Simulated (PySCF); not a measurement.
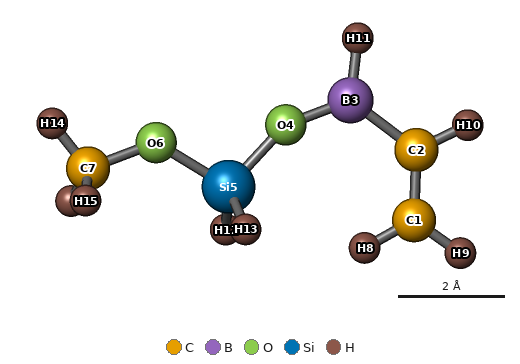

The input geometry of run A (ball-and-stick view, seen at a tilt; atoms are numbered from 1 in the order of the input).

# Two runs on C$_{3}$H$_{9}$BO$_{2}$Si

System: C$_{3}$H$_{9}$BO$_{2}$Si.
Method of run A: GIAO PBE0/def2-SVPD NMR shielding, non-relativistic, gas phase (PySCF 2.14.0).

The geometry comes from this level: GFN2-xTB. Text and figures count atoms from 1; the logs count them from 0 in places.

**The input, run A**
```
{"job": {"kind": "nmr", "xc": "PBE0", "basis": "def2-SVPD", "pop": false}, "charge": 0, "multiplicity": 1}
C      2.877621    -0.080413    -0.809814
C      2.798698     0.396317     0.427878
B      1.459751     0.632764     1.211795
O      0.276139     0.361016     0.695718
Si    -0.702322    -0.155871    -0.462198
O     -2.155759     0.007000     0.223866
C     -3.403620    -0.288319    -0.313851
H      1.988009    -0.340191    -1.361622
H      3.815135    -0.232178    -1.324419
H      3.727477     0.640789     0.931993
H      1.489621     1.070038     2.307917
H     -0.570894     0.703832    -1.642396
H     -0.413602    -1.560054    -0.769908
H     -4.162098    -0.049476     0.432442
H     -3.475291    -1.347597    -0.573761
H     -3.588312     0.300253    -1.216179
```

The first line tells a small driver script what to run in PySCF; the rest is the geometry in Å.

Launched with:
```bash
OMP_NUM_THREADS=1 python <driver script> task.json out
```

Hardware: 1 CPU thread, shared host.

**Output (run A)**
```
coarse grid: 13720 points
cycle   1  E = -583.6026578347  dE =  8.276e-01  |g| = 8.714e-01  |ddm| = 6.826e+00
cycle   2  E = -583.3450874675  dE =  2.576e-01  |g| = 1.434e+00  |ddm| = 3.095e+00
cycle   3  E = -583.7488544941  dE = -4.038e-01  |g| = 1.044e-01  |ddm| = 1.901e+00
cycle   4  E = -583.7509955619  dE = -2.141e-03  |g| = 4.724e-02  |ddm| = 2.335e-01
cycle   5  E = -583.7515877390  dE = -5.922e-04  |g| = 9.405e-03  |ddm| = 8.276e-02
cycle   6  E = -583.7516041605  dE = -1.642e-05  |g| = 4.827e-03  |ddm| = 2.110e-02
cycle   7  E = -583.7516097725  dE = -5.612e-06  |g| = 5.180e-04  |ddm| = 6.832e-03
final grid: 127528 points
cycle   8  E = -583.8421229246  dE = -3.117e-05  |g| = 1.048e-02  |ddm| = 1.350e-01
cycle   9  E = -583.8421003897  dE =  2.253e-05  |g| = 1.517e-02  |ddm| = 3.038e-02
cycle  10  E = -583.8421457046  dE = -4.531e-05  |g| = 1.397e-03  |ddm| = 1.782e-02
cycle  11  E = -583.8421461645  dE = -4.600e-07  |g| = 1.727e-04  |ddm| = 2.144e-03
cycle  12  E = -583.8421461708  dE = -6.272e-09  |g| = 4.707e-05  |ddm| = 5.582e-04
cycle  13  E = -583.8421461713  dE = -4.691e-10  |g| = 2.448e-05  |ddm| = 1.474e-04
converged SCF energy = -583.8421461713

GIAO shielding tensors (ppm)
atom      isotropic    diamagn.    paramagn.     s11        s22        s33       span
  0 C       61.619     244.704    -183.084    -51.212     53.350    182.720    233.932
  1 C       56.840     229.034    -172.195    -58.891     45.728    183.682    242.572
  2 B       67.636     197.053    -129.416     33.974     62.551    106.385     72.411
  3 O      179.757     406.836    -227.079     86.892    129.580    322.800    235.909
  4 Si     454.207     892.469    -438.262    434.333    442.573    485.716     51.383
  5 O      323.497     384.698     -61.201    299.481    309.706    361.302     61.821
  6 C      147.060     240.370     -93.310    122.287    125.068    193.826     71.539
  7 H       25.709      38.128     -12.419     23.081     25.192     28.854      5.773
  8 H       25.365      33.293      -7.929     23.344     25.023     27.727      4.383
  9 H       24.929      32.867      -7.939     21.607     25.376     27.803      6.197
 10 H       26.248      23.872       2.376     24.172     26.675     27.896      3.725
 11 H       26.428      32.854      -6.426     23.065     25.305     30.913      7.848
 12 H       26.417      33.381      -6.964     23.033     25.336     30.881      7.848
 13 H       27.843      27.401       0.442     23.737     25.963     33.830     10.093
 14 H       28.007      28.005       0.002     23.930     25.918     34.171     10.242
 15 H       28.007      27.665       0.342     23.931     25.915     34.175     10.244
```

Run B used a changed input.

**The two runs side by side**

```tsv
quantity	run A	run B
outcome	converged	converged
total energy (hartree)	−583.842146	−584.092465
HOMO (eV)	−8.14	−8.13
LUMO (eV)	−1.38	−1.31
dipole moment (D)	2.06	2.27
shielding of C1 (ppm)	61.6	43.7
shielding of C2 (ppm)	56.8	39.5
shielding of B3 (ppm)	67.6	61.0
shielding of O4 (ppm)	179.8	160.7
shielding of Si5 (ppm)	454.2	391.7
shielding of O6 (ppm)	323.5	319.3
shielding of C7 (ppm)	147.1	137.1
SCF iterations	13	14
basis functions	222	171
wall time (shared host)	46 s	31 s
```

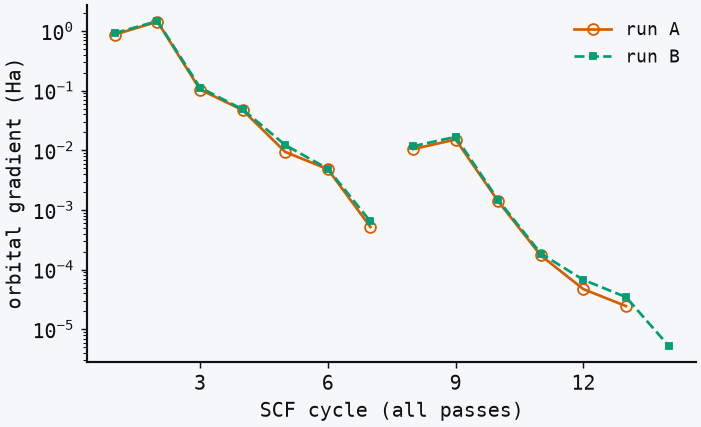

Convergence of the two runs: orbital gradient against the SCF cycle. A break in a curve parts two SCF passes (coarse and final grid). Run A takes 13 cycles in all, and run B takes 14.

What was changed in the input?

The change (lines with − go, lines with + come):
```diff
-"basis": "def2-SVPD"
+"basis": "pcSseg-1"
```

The total energy of run B is 157.1 kcal/mol lower, which measures the change of basis and not a stability. The LUMO goes from −1.38 to −1.31 eV. The dipole moment goes from 2.06 to 2.27 D. Of all shieldings, the largest change is that of Si5, by −62.5 ppm. The SCF takes 14 iterations against 13. The basis functions go from 222 to 171.

**Output (run B)**
```
coarse grid: 13720 points
cycle   1  E = -583.8756427346  dE =  8.796e-01  |g| = 9.218e-01  |ddm| = 3.472e+00
cycle   2  E = -583.6286280728  dE =  2.470e-01  |g| = 1.466e+00  |ddm| = 1.827e+00
cycle   3  E = -584.0283483754  dE = -3.997e-01  |g| = 1.129e-01  |ddm| = 1.278e+00
cycle   4  E = -584.0307189280  dE = -2.371e-03  |g| = 4.858e-02  |ddm| = 1.139e-01
cycle   5  E = -584.0312858417  dE = -5.669e-04  |g| = 1.226e-02  |ddm| = 4.124e-02
cycle   6  E = -584.0313121038  dE = -2.626e-05  |g| = 4.909e-03  |ddm| = 1.226e-02
cycle   7  E = -584.0313172113  dE = -5.107e-06  |g| = 6.435e-04  |ddm| = 3.680e-03
final grid: 127528 points
cycle   8  E = -584.0924381801  dE = -2.803e-05  |g| = 1.169e-02  |ddm| = 2.274e-02
cycle   9  E = -584.0924121474  dE =  2.603e-05  |g| = 1.686e-02  |ddm| = 1.659e-02
cycle  10  E = -584.0924641480  dE = -5.200e-05  |g| = 1.470e-03  |ddm| = 1.047e-02
cycle  11  E = -584.0924646166  dE = -4.686e-07  |g| = 1.863e-04  |ddm| = 1.266e-03
cycle  12  E = -584.0924646232  dE = -6.609e-09  |g| = 6.738e-05  |ddm| = 1.885e-04
cycle  13  E = -584.0924646239  dE = -6.928e-10  |g| = 3.466e-05  |ddm| = 7.136e-05
cycle  14  E = -584.0924646241  dE = -2.224e-10  |g| = 5.296e-06  |ddm| = 2.533e-05
converged SCF energy = -584.0924646241

GIAO shielding tensors (ppm)
atom      isotropic    diamagn.    paramagn.     s11        s22        s33       span
  0 C       43.735     256.897    -213.162    -78.059     39.077    170.187    248.246
  1 C       39.469     261.067    -221.597    -85.176     30.057    173.527    258.703
  2 B       61.009     192.965    -131.956     25.581     56.676    100.771     75.190
  3 O      160.652     397.455    -236.803     64.206    106.258    311.494    247.288
  4 Si     391.694     882.528    -490.834    371.042    372.596    431.443     60.400
  5 O      319.288     400.200     -80.911    288.741    307.850    361.274     72.533
  6 C      137.053     239.872    -102.819    111.745    114.540    184.874     73.128
  7 H       25.688      35.339      -9.651     23.272     24.864     28.927      5.654
  8 H       25.263      28.129      -2.866     23.427     24.694     27.669      4.242
  9 H       24.895      29.640      -4.745     21.817     25.201     27.666      5.849
 10 H       26.400      30.813      -4.414     24.173     26.792     28.234      4.061
 11 H       26.572      32.046      -5.473     23.144     25.430     31.143      8.000
 12 H       26.564      32.208      -5.644     23.112     25.466     31.114      8.002
 13 H       27.630      26.541       1.089     23.357     25.644     33.889     10.531
 14 H       27.860      27.426       0.434     23.672     25.762     34.145     10.473
 15 H       27.861      27.305       0.556     23.675     25.760     34.148     10.472
```

Hardware for the timed runs behind this: one thread of Arm Neoverse N1. The machines were shared with other jobs.
